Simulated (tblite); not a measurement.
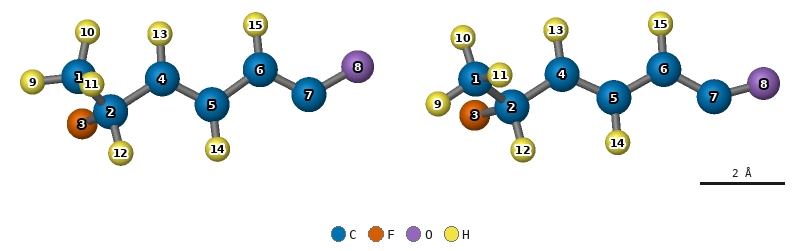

Two geometries of C$_{6}$H$_{7}$FO (charge −1, multiplicity 2), drawn at one scale. One is the start of a relaxation, the other its converged end. The picture is a ball-and-stick view, seen at a tilt.

All numbers below come from tblite, GFN2-xTB geometry optimisation, gas phase. 

Which of the two is the end point?

The right one is the relaxed one. H9 moves most after the best rigid fit: 0.65 Å. By element the largest moves are H 0.65 Å, O 0.44 Å, F 0.27 Å, C 0.18 Å. Among the contacts that change: C7–O8 1.374 → 1.243 Å, C2–F3 1.377 → 1.447 Å, C6–C7 1.314 → 1.369 Å, C5–C6 1.458 → 1.404 Å. Bond angles that change, for instance: C6–C7–O8 123.7° → 136.2°, C1–C2–F3 114.8° → 105.0°, C4–C5–C6 117.4° → 126.8°. Groups turn about C1–C2 by about 30°. Over 79 geometry steps the energy falls by 22.7 kcal/mol.

Run time: the GFN2-xTB geometry optimisation behind this (15 atoms in its input) took 0.33 s on one thread of Arm Neoverse V2, with a peak memory of 0.18 GiB. The host was shared with other jobs, which can slow a run.
